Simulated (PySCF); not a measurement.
## Electronic structure of C8H13P (SMILES C#CPC1CCCCC1) in real space

Input file:

```
{"job": {"kind": "nmr", "xc": "PBE0", "basis": "pcSseg-1"}, "charge": 0, "multiplicity": 1}
C      3.469587    -1.026832     0.407053
C      2.880668    -0.162091    -0.186729
P      2.109685     1.030906    -1.235026
C      0.329522     0.759307    -0.707223
C      0.125802     0.861400     0.802252
C     -1.340740     0.632152     1.159030
C     -1.809142    -0.727096     0.648850
C     -1.616357    -0.821382    -0.861638
C     -0.152078    -0.595229    -1.226244
H      3.963806    -1.761598     0.973410
H      2.339919     2.101891    -0.352312
H     -0.250360     1.552160    -1.201355
H      0.743464     0.108906     1.299521
H      0.443465     1.845541     1.159267
H     -1.952376     1.417915     0.708279
H     -1.467257     0.689902     2.242375
H     -1.231422    -1.515151     1.137377
H     -2.861229    -0.876262     0.900182
H     -2.233502    -0.065025    -1.353130
H     -1.938662    -1.801201    -1.220028
H     -0.024430    -0.644128    -2.311476
H      0.461225    -1.385481    -0.783285
```

Run with:

```sh
OMP_NUM_THREADS=1 python probes_run.py task.json out
```

Geometry: GFN2-xTB.

Computed with PBE0/pcSseg-1, SCF density, gas phase, non-relativistic (PySCF 2.14.0).

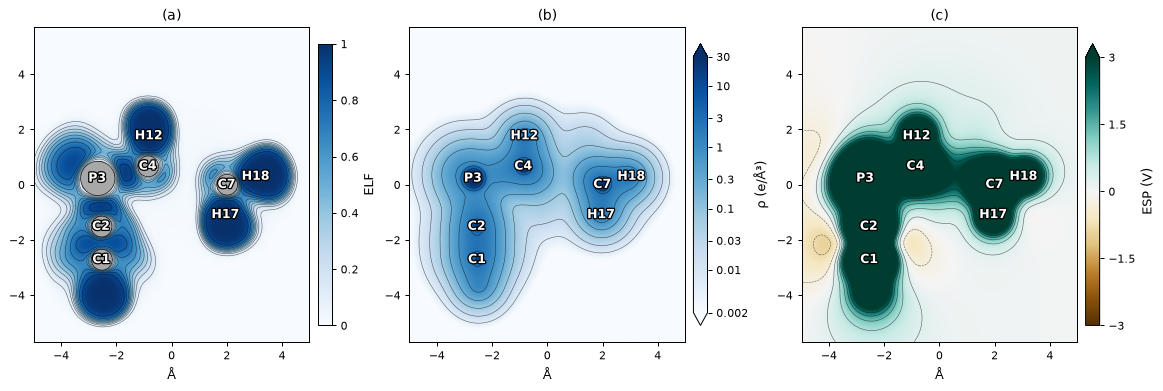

Figure 1. (a) ELF; (b) electron density; (c) electrostatic potential on the plane of atoms H17, C7 and H18. Grey discs cover the atomic cores in the ELF map.

**What do the fields say about this system?**

Atoms in the plane: C, P and H. C–C (1.20 Å): ρ is about 2.7 e/Å³ halfway; the ELF peaks at about 0.85 between the atoms: a short, multiple covalent bond. C–P (1.77 Å): the density is about 1.2 e/Å³ at the midpoint; the ELF peaks at about 0.95 between the atoms: a shared electron pair. C–P (1.88 Å): ρ at the midpoint is about 1.1 e/Å³; the ELF peaks at about 0.95 between the atoms; a covalent bond. The ELF also peaks beside P3, away from the bonds: lone-pair regions. In this plane, outside the dense part of the molecule, the potential is most negative (−0.9 V) near C1.

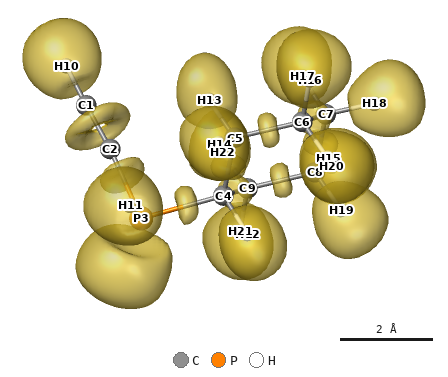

Figure 2. Isosurface of the ELF at 0.85 (yellow), seen from one side. Only the valence region is drawn (cores and ρ < 0.01 e/Å³ removed).

**What do the ELF domains correspond to?**

The surface consists of seven regions between bonded C–C atoms (shared pairs), two regions between bonded C–P atoms (shared pairs), 13 regions around hydrogen nuclei and one lobe on P, pointing away from the bonds (lone pairs).

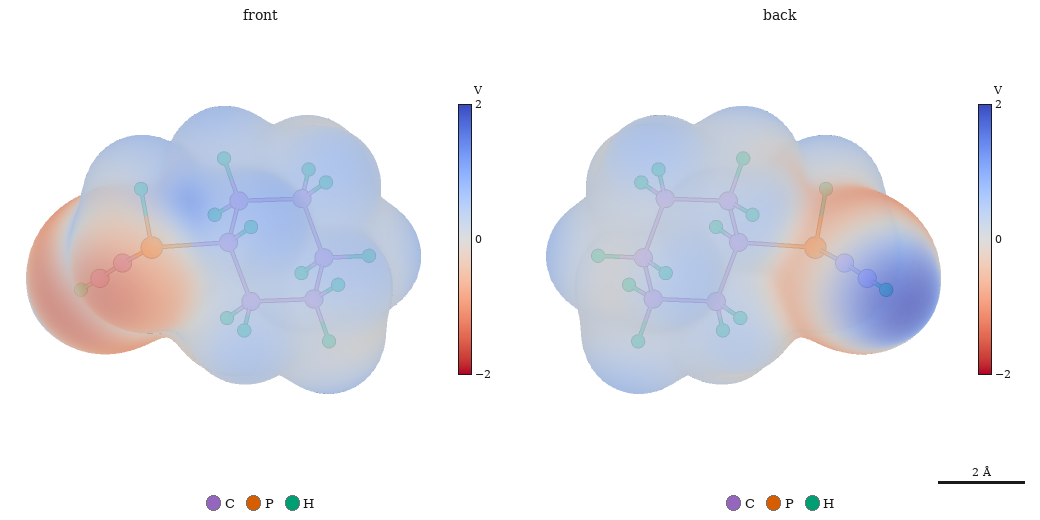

Figure 3. The molecular electrostatic potential painted on the density surface at 0.002 e/bohr³, seen from the front and from behind; the colour scale runs from red (negative) to blue (positive).

**Where is the surface potential most negative and most positive?**

The most negative region (about −1.0 V, or −23 kcal/mol for a unit charge) lies over P3, the most positive (about +1.5 V, or +35 kcal/mol for a unit charge) over H10.

**How polar is the molecule by this calculation?**

Its dipole moment is 1.56 D.

Timing: the PBE0/pcSseg-1 NMR shielding run behind this (22 atoms in its input) took 64 s of wall time on one thread of Intel Xeon 6975P-C, with a peak memory of 1 GiB. The host was shared, so the time is rough.
